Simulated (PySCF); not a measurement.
# C₄H₁₁FO₂Si: what the fields show

The calculation's input:

```
{"job": {"kind": "nmr", "xc": "PBE0", "basis": "pcSseg-1"}, "charge": 0, "multiplicity": 1}
C     -3.200865     0.054406    -0.435080
Si    -1.673444     0.283378     0.671278
O     -1.497879     1.822554     1.174752
C     -0.140574    -0.305636    -0.300625
C      1.126725    -0.186522     0.519807
O      2.238178    -0.590507    -0.283451
C      3.425951    -0.624943     0.371445
F      3.869819     0.644424     0.694999
H     -4.100205     0.365936     0.087067
H     -3.333695    -0.983042    -0.722258
H     -3.135196     0.638465    -1.349810
H     -1.796082    -0.395992     1.957939
H     -1.441541     2.561389     0.573749
H     -0.006115     0.276521    -1.213670
H     -0.251060    -1.342754    -0.613532
H      1.274885     0.846412     0.855277
H      1.075018    -0.830140     1.408949
H      4.175778    -1.056212    -0.300520
H      3.380496    -1.168488     1.331982
```

Run with:

```sh
OMP_NUM_THREADS=1 python probes_run.py task.json out
```

Geometry: GFN2-xTB.

Level of theory: PBE0/pcSseg-1, SCF density, gas phase, non-relativistic (PySCF).

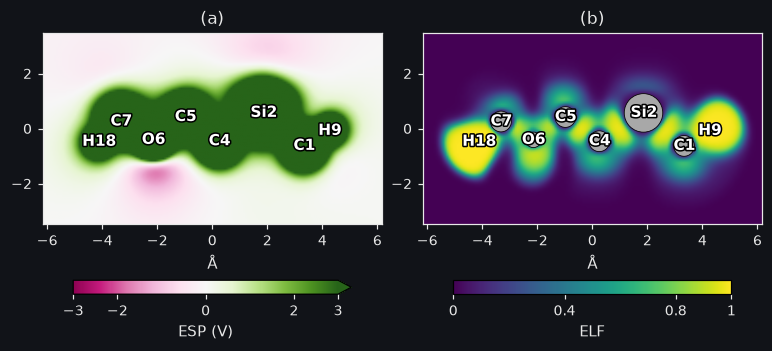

Figure 1. (a) molecular electrostatic potential; (b) ELF on the plane of atoms Si2, C4 and C5. Grey discs cover the atomic cores in the ELF map.

Interpret the plot.

Answer. Atoms in the plane: C, Si, O and H.
C–O (1.36 Å): the ELF peaks at about 0.90 between the atoms; a shared but strongly polarised pair.
C–C (1.51 Å): the ELF peaks at about 0.95 between the atoms (localised, covalent bonding).
C–Si (1.90 Å): the ELF peaks at about 0.95 between the atoms, as expected for localised, covalent bonding.
C–O (1.43 Å): the ELF peaks at about 0.90 between the atoms, as expected for a polar covalent bond.
The ELF also peaks beside O6, away from the bonds: lone-pair regions.
In this plane, outside the dense part of the molecule, the potential is most negative (−1.7 V) near O6.

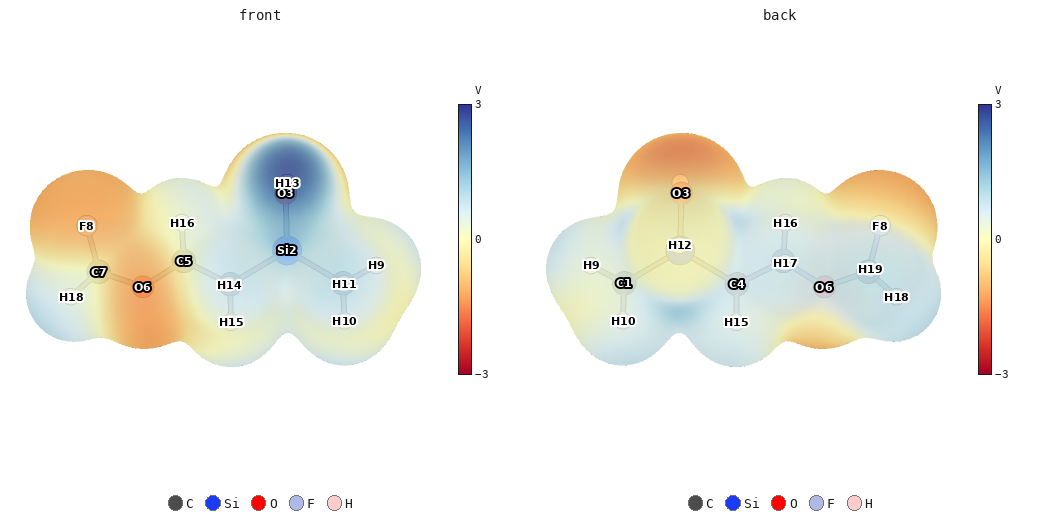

Figure 2. The electrostatic potential painted on the density surface at 0.002 e/bohr³, seen from the front and from behind; the colour scale runs from red (negative) to blue (positive).

Which sites attract a positive test charge, and which a negative one?

Answer. A positive charge is drawn to the negative regions and a negative charge to the positive ones. The most negative region (about −1.4 V, or −32 kcal/mol for a unit charge) lies over O3, the most positive (about +2.5 V, or +58 kcal/mol for a unit charge) over H13. O3 is a likely acceptor of a hydrogen bond.

Cost: the PBE0/pcSseg-1 NMR shielding run behind this (19 atoms in its input) took 31 s (wall time) on one thread of Arm Neoverse V2, with a peak memory of 0.96 GiB. The host was shared with other jobs.
